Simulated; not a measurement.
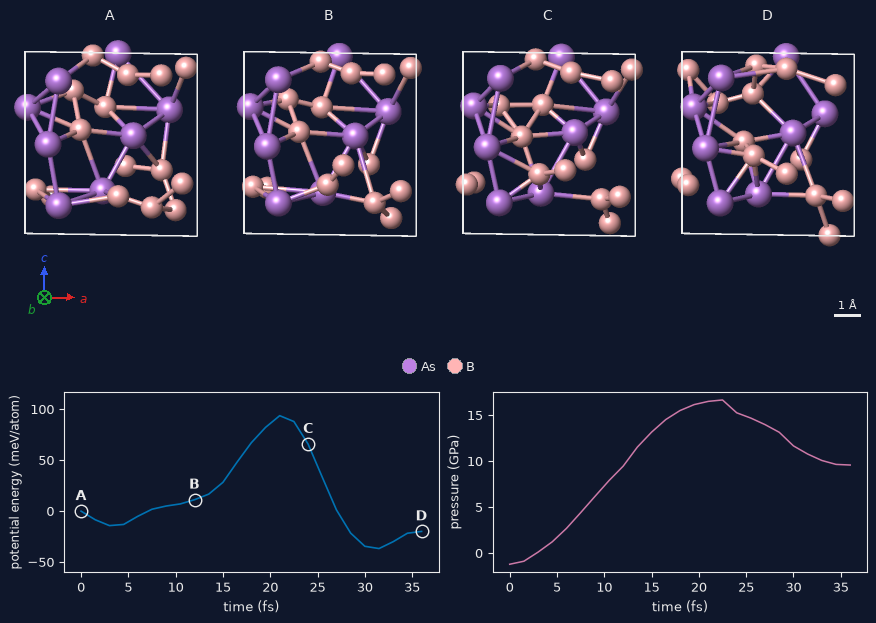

First-principles dynamics of an amorphous cell of composition B15As8 (23 atoms in the cell), 36 fs long. Frames (A at 0 fs, B at 12 fs, C at 24 fs, D at 36 fs) and the history of the run. Style: ball-and-stick. Shown: the simulation cell, along the b axis. Atoms that leave the cell re-enter on the other side. Bonds to atoms that aren't drawn are left out.

The calculation used an electronic-structure code, DFT PBE, scalar-relativistic, plane waves, PAW. Run with plane-wave cutoff 320 eV; k-point mesh 1 × 1 × 1; Fermi-Dirac smearing 0.345 eV; set temperature 4000 K; time step 1.5 fs.

Describe the run.

Over the second half the temperature averages 4703 K (spread ±587 K). The potential energy still changes at the end, so equilibrium isn't shown. The potential energy in the second half lies on average 20.5 meV per atom above the first frame. The mean pressure there is 13.4 GPa. In the second half of the run the atoms are, in the root-mean-square, this far from where they began (common drift taken out): B 0.72 Å, As 0.27 Å. The run lasts only 36 fs, too short to tell vibration from diffusion. Bond changes: 2 As–B bonds break between 15 fs and 28 fs; one B–B bond breaks at about 15 fs; one As–B bond forms at about 26 fs; 3 B–B bonds form between 30 fs and 36 fs.

Limits of the set-up: the cutoff lies below the recommended one; the periodic images lie only 6.5 Å apart, so the values are limited by the cell's size.

The run took 31 s on 2 threads of Arm Neoverse V2, with other jobs on the host, peak memory 0.42 GiB.
